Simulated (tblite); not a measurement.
**Run report: C4H6BrNO, molecular dynamics**

- system: C4H6BrNO, SMILES C=C(Br)C(=O)NC
- method: GFN2-xTB Langevin dynamics, gas phase (tblite 0.8.0)

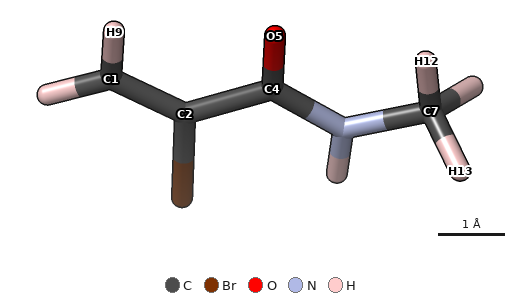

The structure as given in the input (stick view, seen at a tilt; atoms are numbered from 1 in the order of the input). Bond lengths as drawn: Br–C 1.91 Å, C–C 1.32 to 1.50 Å, C–H 1.08 to 1.09 Å, C–N 1.34 to 1.44 Å, C–O 1.22 Å and H–N 1.01 Å.

Input
```
{"job": {"kind": "md", "xc": "GFN2-xTB", "basis": "xTB", "temperature": 300, "steps": 2000, "every": 50}, "charge": 0, "multiplicity": 1}
C     -2.554883     0.524534    -0.355925
C     -1.495538    -0.172589     0.024905
Br    -1.731416    -1.851606     0.906358
C     -0.102250     0.323323    -0.220589
O      0.060743     1.388898    -0.782747
N      0.901763    -0.461826     0.204496
C      2.284730    -0.095734     0.034633
H     -3.565718     0.192142    -0.196246
H     -2.402832     1.469622    -0.850800
H      0.704036    -1.333260     0.673568
H      2.813325    -0.857413    -0.540860
H      2.312060     0.851251    -0.502748
H      2.771594     0.023143     1.004483
```

The first line tells a small driver script what to run in tblite; the rest is the geometry in Å.

Run on 1 CPU thread, shared host.

Command:
```bash
OMP_NUM_THREADS=1 python <driver script> task.json out
```

Output
```
t/fs     T/K      E/eV
    0.0   250.0   -616.95455
   25.0   150.5   -616.66516
   50.0   253.0   -616.68404
   75.0   252.9   -616.63364
  100.0   249.1   -616.63411
  125.0   234.1   -616.68120
  150.0   167.6   -616.63327
  175.0   236.8   -616.75819
  200.0   204.3   -616.63640
  225.0   136.4   -616.48806
  250.0   292.4   -616.59695
  275.0   243.7   -616.51290
  300.0   288.3   -616.51827
  325.0   279.9   -616.56655
  350.0   277.8   -616.47668
  375.0   317.5   -616.57458
  400.0   283.6   -616.61397
  425.0   441.4   -616.68425
  450.0   390.3   -616.60375
  475.0   323.4   -616.44374
  500.0   267.3   -616.47109
  525.0   256.4   -616.41134
  550.0   466.1   -616.54792
  575.0   361.8   -616.41337
  600.0   348.3   -616.62033
  625.0   328.7   -616.48324
  650.0   385.7   -616.54056
  675.0   307.1   -616.44522
  700.0   429.3   -616.58065
  725.0   317.3   -616.47479
  750.0   368.6   -616.62653
  775.0   318.0   -616.53547
  800.0   221.3   -616.35609
  825.0   321.9   -616.57718
  850.0   271.6   -616.55209
  875.0   274.2   -616.59012
  900.0   292.4   -616.63436
  925.0   274.8   -616.44769
  950.0   250.4   -616.31616
  975.0   262.5   -616.39978
 1000.0   302.5   -616.27542
```

Trajectory as extended XYZ (Å, eV, eV/Å), 16 of the 41 frames kept, from step=0 to step=40
```
13
Properties=species:S:1:pos:R:3:forces:R:3 step=0 time_fs=0.0 energy=-616.95455 temperature=250.0
C    -2.5549    0.5245   -0.3559    0.0001   0.0007  -0.0041
C    -1.4955   -0.1726    0.0249    0.0030  -0.0031  -0.0037
Br   -1.7314   -1.8516    0.9064    0.0025  -0.0030   0.0008
C    -0.1022    0.3233   -0.2206    0.0007   0.0041   0.0021
O     0.0607    1.3889   -0.7827   -0.0032  -0.0062   0.0006
N     0.9018   -0.4618    0.2045   -0.0016   0.0039   0.0031
C     2.2847   -0.0957    0.0346    0.0011   0.0019   0.0027
H    -3.5657    0.1921   -0.1962    0.0016   0.0049   0.0036
H    -2.4028    1.4696   -0.8508    0.0003  -0.0024  -0.0009
H     0.7040   -1.3333    0.6736   -0.0023   0.0010  -0.0026
H     2.8133   -0.8574   -0.5409   -0.0048   0.0039   0.0019
H     2.3121    0.8513   -0.5027    0.0020  -0.0032   0.0028
H     2.7716    0.0231    1.0045    0.0006  -0.0027  -0.0065
13
Properties=species:S:1:pos:R:3:forces:R:3 step=3 time_fs=75.0 energy=-616.63364 temperature=252.9
C    -2.7025    0.3689   -0.4172    0.3414   0.3622  -0.3336
C    -1.5804   -0.1745    0.0340   -0.5604  -0.0994  -0.3704
Br   -1.7825   -1.8911    0.9251    0.3180   0.3569  -0.0747
C    -0.2249    0.4234   -0.2205   -0.1924   2.2612   0.0618
O    -0.1009    1.6231   -0.5971   -0.2461  -3.4851   0.9017
N     0.7584   -0.4039    0.1611    1.1949   0.1656  -0.5252
C     2.1722   -0.1147   -0.0507   -0.5332  -0.4159   0.9084
H    -3.6783   -0.0646   -0.3039   -0.0172  -0.0002   0.0963
H    -2.6147    1.2893   -0.9809   -0.1162  -0.0240   0.1458
H     0.6388   -1.4010    0.3051   -0.5608   0.2962   0.0249
H     2.5115   -0.5801   -0.9653    0.3166  -0.0692  -0.0759
H     2.3370    0.9299   -0.0422   -0.1061   1.2091  -0.5404
H     2.7060   -0.4410    0.8434    0.1614  -0.5574  -0.2189
13
Properties=species:S:1:pos:R:3:forces:R:3 step=5 time_fs=125.0 energy=-616.68120 temperature=234.1
C    -2.6898    0.4943   -0.2888    0.5597  -1.1721   0.0641
C    -1.6497   -0.2585    0.1066    0.1796   1.2681  -1.2669
Br   -1.8402   -1.9387    0.8761    0.0135  -0.4733   0.3219
C    -0.2597    0.3137   -0.2045   -0.7887  -2.0614   1.2809
O    -0.2064    1.4776   -0.4342    0.3937   2.1576  -0.6604
N     0.8169   -0.4839   -0.0514   -0.3677   0.3410  -0.1216
C     2.1308    0.0857   -0.1185   -0.6762   1.3491  -1.1268
H    -3.6971    0.1492   -0.1830   -0.2663   0.0615   0.1704
H    -2.5132    1.3797   -0.8642    0.0538   0.2632   0.1773
H     0.7355   -1.4690    0.0230   -0.2073  -0.7467   0.1768
H     2.6960   -0.2797   -0.9833   -0.0780   0.0791   0.1476
H     1.9039    1.1841   -0.2383    0.6551  -0.8490   0.0286
H     2.6669   -0.0753    0.7813    0.5289  -0.2171   0.8079
13
Properties=species:S:1:pos:R:3:forces:R:3 step=8 time_fs=200.0 energy=-616.63640 temperature=204.3
C    -2.8650    0.4478   -0.2262    1.4652  -0.3314   0.3771
C    -1.7332   -0.1625    0.1465   -0.6042  -0.1551  -0.1281
Br   -1.8878   -1.9990    0.7807    0.0254   0.3115  -0.2305
C    -0.3545    0.4375    0.0179    0.2503  -1.8556   0.0211
O    -0.2218    1.6121   -0.1720    0.3255   0.9771   0.0214
N     0.6348   -0.5061    0.0083   -0.5313  -0.2067   0.2782
C     2.0765   -0.3020   -0.1438   -0.9682   0.2747   1.1772
H    -3.7583   -0.1131   -0.3315   -0.6512   0.0077   0.1957
H    -2.8312    1.5001   -0.4181   -0.0756   0.1502  -0.3478
H     0.3696   -1.5044    0.0898    0.1646   1.0070  -0.0279
H     2.3177   -0.7783   -1.0799    0.6345   0.3782  -0.3711
H     2.2785    0.7909   -0.0314    0.0033  -0.9800  -0.4987
H     2.5584   -0.8594    0.6883   -0.0382   0.4225  -0.4666
13
Properties=species:S:1:pos:R:3:forces:R:3 step=11 time_fs=275.0 energy=-616.51290 temperature=243.7
C    -2.8488    0.3713   -0.1704    0.3906   0.4119  -0.7491
C    -1.7811   -0.3424    0.1299    0.0725  -0.7529   0.4649
Br   -2.0696   -2.0682    0.8621    0.0721  -0.4835   0.1660
C    -0.3791    0.1311    0.0755    0.0222  -0.7000   0.1936
O    -0.2282    1.3169   -0.0036    0.4930   1.9291  -0.3660
N     0.6705   -0.7240    0.1409   -2.6854  -0.5479   0.2416
C     1.9459   -0.2882   -0.2043    2.1493  -0.0006   2.5755
H    -3.8197   -0.0428   -0.0867   -0.6285  -0.1244   0.1282
H    -2.7530    1.3221   -0.6728    0.0626   0.0547   0.2706
H     0.4571   -1.7072    0.2368    0.2162  -0.0248   0.0024
H     2.4271   -1.1209   -0.6887    0.6606   0.1789  -0.2321
H     1.8901    0.6094   -0.7367   -0.1395   1.0946  -1.3492
H     2.5383    0.0711    0.7545   -0.6858  -1.0351  -1.3465
13
Properties=species:S:1:pos:R:3:forces:R:3 step=13 time_fs=325.0 energy=-616.56655 temperature=279.9
C    -2.8279    0.3639   -0.1880   -1.0299  -0.1915   0.8386
C    -1.8494   -0.3962    0.2939    0.5829   1.1324  -0.6185
Br   -2.2377   -2.1069    0.9910    0.3124  -0.1423   0.0622
C    -0.4366    0.1527    0.1436    0.6064   1.8687  -0.1141
O    -0.2516    1.3835   -0.0246   -0.6571  -2.7956   0.2150
N     0.5914   -0.7327    0.1323   -0.6906   0.1645   0.3046
C     1.9190   -0.2547   -0.2247   -0.2613  -0.8574  -1.3499
H    -3.8848    0.0896   -0.0625    0.5995  -0.0033  -0.2840
H    -2.6583    1.3716   -0.5161    0.2671  -0.0271  -0.1969
H     0.3980   -1.6479    0.5301    0.3996   0.1362  -0.2712
H     2.6428   -1.1091   -0.3128   -0.8310   0.7241  -0.0076
H     1.7561    0.2362   -1.2463    0.6638  -0.3915   1.3847
H     2.2952    0.4380    0.5112    0.0384   0.3829   0.0370
13
Properties=species:S:1:pos:R:3:forces:R:3 step=16 time_fs=400.0 energy=-616.61397 temperature=283.6
C    -3.0520    0.4526    0.0003    0.2531  -0.1173   0.4109
C    -1.9947   -0.2655    0.3874   -1.5239  -1.1560   0.2866
Br   -2.1957   -2.0797    1.0929   -0.3713   0.3531  -0.1790
C    -0.6019    0.1575    0.2839    0.2080   1.6027  -0.0646
O    -0.4075    1.3615    0.1374    0.3226  -0.4758  -0.1967
N     0.3747   -0.7543    0.3568   -0.4206  -0.0490  -0.3379
C     1.6613   -0.5031   -0.1739    1.8030   0.5970   2.3135
H    -4.1171    0.1712    0.0490    1.0028   0.0081   0.0086
H    -2.8047    1.4599   -0.3168   -0.2217  -0.1251  -0.1149
H     0.1992   -1.7039    0.5922   -0.4738  -0.6290   0.0371
H     2.4042   -1.0696    0.4569   -0.4854   0.3341  -0.5936
H     1.8045   -0.7951   -1.1871   -0.1083   0.0480  -0.8353
H     1.8700    0.5639    0.0493    0.0155  -0.3908  -0.7346
13
Properties=species:S:1:pos:R:3:forces:R:3 step=19 time_fs=475.0 energy=-616.44374 temperature=323.4
C    -3.1317    0.2426    0.6615   -1.6525  -0.4198   0.0072
C    -2.0370   -0.4789    0.5242    1.3365   1.2798   0.4359
Br   -2.0368   -2.2611    1.1923    0.1348  -0.1419  -0.3987
C    -0.6615    0.2609    0.2214   -1.0765  -2.9885   0.5671
O    -0.5800    1.4148   -0.0364   -0.3441   1.5492  -0.2305
N     0.3659   -0.5961    0.2216    1.8697  -1.4589   0.7748
C     1.7619   -0.1738    0.0526   -0.1594   0.6884  -1.5356
H    -4.1442   -0.2174    0.8397    1.2621   0.5272   0.0242
H    -3.1235    1.3120    0.5549    0.0826   0.0337  -0.3574
H     0.3769   -1.6055    0.5266   -0.7783   1.5348  -0.3988
H     2.3781   -0.1903    0.9690   -0.4803  -0.3511  -0.3989
H     2.1874   -0.8280   -0.7821   -0.1959   0.8548   1.2153
H     1.7508    0.8988   -0.3097    0.0014  -1.1078   0.2954
13
Properties=species:S:1:pos:R:3:forces:R:3 step=21 time_fs=525.0 energy=-616.41134 temperature=256.4
C    -3.1440    0.3046    0.7751    2.5348  -0.1609  -0.3043
C    -2.0432   -0.4554    0.7183    0.0934   0.6113  -0.0779
Br   -1.8995   -2.3294    1.1512   -0.4077   0.4379  -0.0889
C    -0.7509    0.2379    0.2310   -1.0432  -1.8548  -0.5887
O    -0.8206    1.3107   -0.3067    0.0101   1.1136   0.3744
N     0.3268   -0.5527    0.1483    1.3635  -1.3847   0.8414
C     1.6462    0.0647    0.0989   -0.4643  -0.4664   1.1528
H    -4.1222    0.0239    0.9576   -1.2984  -0.4827   0.4455
H    -2.8716    1.3337    0.5755   -0.5693   0.1002  -0.1497
H     0.3387   -1.5588    0.4752   -0.2642   1.6355  -0.3405
H     2.1666   -0.0551    1.0708   -0.1285  -0.1392  -0.5485
H     2.2507   -0.2128   -0.7202    0.6049  -1.1086  -0.7619
H     1.4998    1.0886   -0.0733   -0.4311   1.6989   0.0462
13
Properties=species:S:1:pos:R:3:forces:R:3 step=24 time_fs=600.0 energy=-616.62033 temperature=348.3
C    -3.4228   -0.0767    0.7781    2.6482   0.2223  -0.4283
C    -2.1425   -0.4740    0.7118    0.1397  -0.4788  -0.4751
Br   -1.7638   -2.4054    1.0940   -0.1222   0.9699   0.1233
C    -0.9337    0.2925    0.0730   -1.6835  -0.3541   0.5444
O    -1.2189    1.2692   -0.5963    0.6295  -0.5118   0.2430
N     0.2874   -0.1908    0.3677   -0.2017   0.6914  -0.7903
C     1.4438    0.2700   -0.3884    0.2823   0.2192   1.0209
H    -4.1506   -0.6220    1.2777   -1.0525  -0.8901   0.4016
H    -3.6738    0.8722    0.3715   -0.0907   0.6072   0.0040
H     0.4097   -0.9930    0.9649   -0.1181  -0.0559  -0.0766
H     2.2951    0.4023    0.3138   -0.4218  -0.0736  -0.4765
H     1.7054   -0.4345   -1.1599    0.1689  -0.4034  -0.2344
H     1.2241    1.2198   -0.8695   -0.1781   0.0576   0.1439
13
Properties=species:S:1:pos:R:3:forces:R:3 step=27 time_fs=675.0 energy=-616.44522 temperature=307.1
C    -3.5372   -0.1685    0.9641    1.7748   1.1578  -0.9344
C    -2.3233   -0.5740    0.6330    0.9221   0.4313  -0.2378
Br   -1.7444   -2.3164    1.0478   -0.1039  -0.6530   0.0824
C    -1.2414    0.2501   -0.0528    1.6051   0.3813  -0.2242
O    -1.4519    1.1978   -0.7936   -0.7808  -0.6253   0.5033
N     0.0815   -0.1267    0.1842   -1.3818   0.6071  -0.8440
C     1.1806    0.4931   -0.5695   -1.8517   0.3837  -0.7610
H    -4.2722   -0.7457    1.3755   -1.3979  -1.3715   0.9434
H    -3.7517    0.8562    0.8015   -0.3169   0.6984  -0.2790
H     0.2359   -0.8017    0.9079    0.4894  -0.1890   0.0206
H     1.7976    1.0371    0.0655    1.3782   0.5538   1.5448
H     1.7813   -0.2305   -1.1388   -0.5834   0.2475   0.0222
H     0.7349    1.3545   -1.1778    0.2469  -1.6221   0.1636
13
Properties=species:S:1:pos:R:3:forces:R:3 step=29 time_fs=725.0 energy=-616.47479 temperature=317.3
C    -3.4349   -0.0323    0.9397   -0.7176   0.4491  -0.3737
C    -2.2385   -0.5120    0.6096    0.4394   0.3745  -0.7253
Br   -1.6574   -2.2998    0.9950   -0.2077   0.1338   0.2091
C    -1.2191    0.2937   -0.2606   -1.9814   1.4034   0.0353
O    -1.6743    1.2043   -0.9486    0.4693  -0.8136   0.4473
N     0.0703    0.0481   -0.0786    0.2568  -0.7455   0.4765
C     1.1691    0.7322   -0.6689    0.8294   1.8477  -0.1643
H    -4.2411   -0.5887    1.5013    1.2590   0.6942  -0.7107
H    -3.7126    0.9960    0.5338    0.4605  -1.4700   0.7516
H     0.2835   -0.7880    0.4226    0.2530  -0.4531   0.4524
H     1.3757    1.7578   -0.1493   -0.7518  -1.3621  -1.0256
H     2.1317    0.2304   -0.5681   -0.3553  -0.5026   0.1659
H     0.9832    0.8420   -1.7521    0.0465   0.4443   0.4615
13
Properties=species:S:1:pos:R:3:forces:R:3 step=32 time_fs=800.0 energy=-616.35609 temperature=221.3
C    -3.4003   -0.1828    0.8567    0.3836   0.4807   0.2357
C    -2.1698   -0.5745    0.5367    0.1773  -0.4580  -0.6731
Br   -1.5406   -2.3095    1.0994   -0.0255   0.2172  -0.0699
C    -1.2444    0.1742   -0.4227   -0.4706   0.7013   0.5946
O    -1.7545    0.9987   -1.1811    0.7588  -0.9886   0.7885
N     0.1038    0.0291   -0.2743    0.6554   1.5414  -0.9979
C     0.8846    1.2141   -0.8587    1.2734  -3.3203   0.3821
H    -4.0868   -0.7675    1.4718    0.4135   0.2649  -0.2776
H    -3.6782    0.8481    0.6153   -0.0755  -0.6057  -0.1152
H     0.6539   -0.5988    0.3148   -0.8843   0.2490  -0.2448
H     0.5196    2.0247   -0.3451   -0.6395   2.1066   0.9227
H     2.0030    1.0994   -0.6599   -1.5392  -0.0984  -0.2911
H     0.6879    1.3017   -1.9136   -0.0275  -0.0901  -0.2539
13
Properties=species:S:1:pos:R:3:forces:R:3 step=35 time_fs=875.0 energy=-616.59012 temperature=274.2
C    -3.4049   -0.2864    0.9965    1.0355  -0.6709   0.2439
C    -2.2424   -0.7476    0.5059   -0.2243   1.4708   0.1779
Br   -1.3796   -2.2590    1.2992   -0.0764   0.1616  -0.2236
C    -1.4440    0.1828   -0.4516   -1.2068  -0.6148  -0.4663
O    -2.0278    0.8545   -1.2895    0.5371  -0.3935   0.8903
N    -0.1310    0.1916   -0.2122    0.4287  -0.0172   0.2182
C     0.8413    0.9490   -0.9573    0.1820   0.3733  -0.0973
H    -3.8757   -0.7323    1.8746   -0.0335   0.0449  -0.6089
H    -3.8176    0.6107    0.5812   -0.1522   0.0552  -0.0804
H     0.3184   -0.5744    0.2365   -0.2609  -0.5738   0.7073
H     0.8062    2.0237   -0.6751    0.1245  -0.6444  -0.1676
H     1.8438    0.5110   -0.7690   -0.6301   0.5044  -0.1697
H     0.5648    0.8409   -2.0000    0.2763   0.3044  -0.4239
13
Properties=species:S:1:pos:R:3:forces:R:3 step=37 time_fs=925.0 energy=-616.44769 temperature=274.8
C    -3.5576   -0.4447    0.9749   -1.3371  -0.9403  -0.3992
C    -2.3472   -0.7753    0.5831    1.0703  -0.2611   0.1419
Br   -1.3325   -2.2089    1.3426   -0.3494  -0.2150   0.3598
C    -1.5233    0.0106   -0.3819    1.1415  -0.3195   1.1194
O    -2.0175    0.6840   -1.2341   -0.7803   0.8371  -1.1820
N    -0.1723   -0.0288   -0.1885    0.6291   0.5416  -0.2851
C     0.6780    0.9823   -0.8239   -2.7565  -0.2265  -1.6466
H    -4.1577   -1.0719    1.6586    0.5916   0.6111  -0.3022
H    -4.1236    0.2338    0.3388    0.2897   0.2045   0.5055
H     0.3111   -0.3419    0.6238   -0.4205  -0.6751   0.6030
H     0.0744    1.8861   -0.7956    0.4216   0.6670   0.2823
H     1.6383    1.0476   -0.4360    1.2582   0.0892   0.9005
H     0.7257    0.7879   -1.8984    0.2418  -0.3128  -0.0974
13
Properties=species:S:1:pos:R:3:forces:R:3 step=40 time_fs=1000.0 energy=-616.27542 temperature=302.5
C    -3.4870   -0.8355    0.7369    0.4756  -0.7517  -1.4190
C    -2.1909   -0.9842    0.3959   -1.2349  -0.0499   1.4449
Br   -1.3020   -2.3164    1.5239    0.2902   0.3114  -0.7147
C    -1.5154    0.0213   -0.4651   -0.8804  -0.4010   0.3696
O    -2.2685    0.6757   -1.1575    0.4582   0.4790  -0.2932
N    -0.2012    0.1341   -0.3721    1.5995  -0.0475   0.4542
C     0.5821    1.2020   -0.9120    0.6403   1.3489   0.0254
H    -4.0238   -1.6663    1.1195   -0.0556  -0.4222   1.0835
H    -4.1908   -0.1533    0.3077    0.3979   0.6608  -0.3465
H     0.4410   -0.4714    0.1479   -1.0830  -0.1857  -0.0022
H    -0.0633    1.9997   -1.3568    0.3846  -0.4518   0.8479
H     1.3189    1.5806   -0.0967   -1.3500  -0.2571  -1.3150
H     1.1738    0.8559   -1.7526    0.3575  -0.2332  -0.1349
```

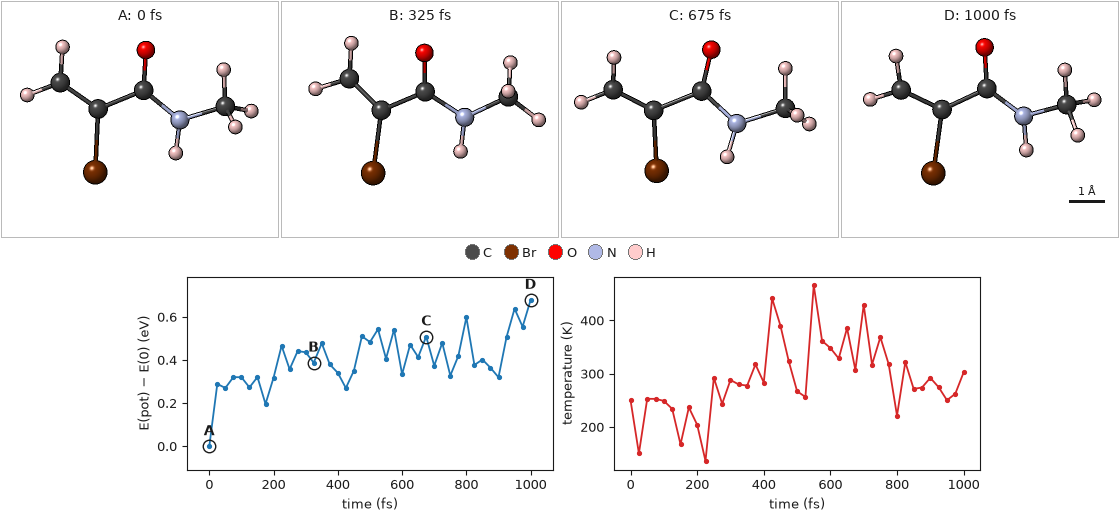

Frames of the molecular dynamics (ball-and-stick, seen at a tilt) above the curves, on which the letters mark them. The trajectory kept here has 41 frames over 1000 fs. The temperature starts at 250 K, ranges from 136 to 466 K and averages 316 K over the second half. The potential energy ends 0.679 eV above its first value. After an unweighted best fit of the last frame on the first, the root-mean-square displacement is 0.90 Å, and H12 has moved furthest (1.91 Å).

Key numbers

- outcome: finished
- mean temperature over the second half: 316 K
- trajectory: 41 frames kept, 1000 fs
- wall time: 35 s
- peak memory: 0.18 GiB

Hardware: one thread of Intel Xeon at 2.5 GHz. The machine was shared with other jobs.
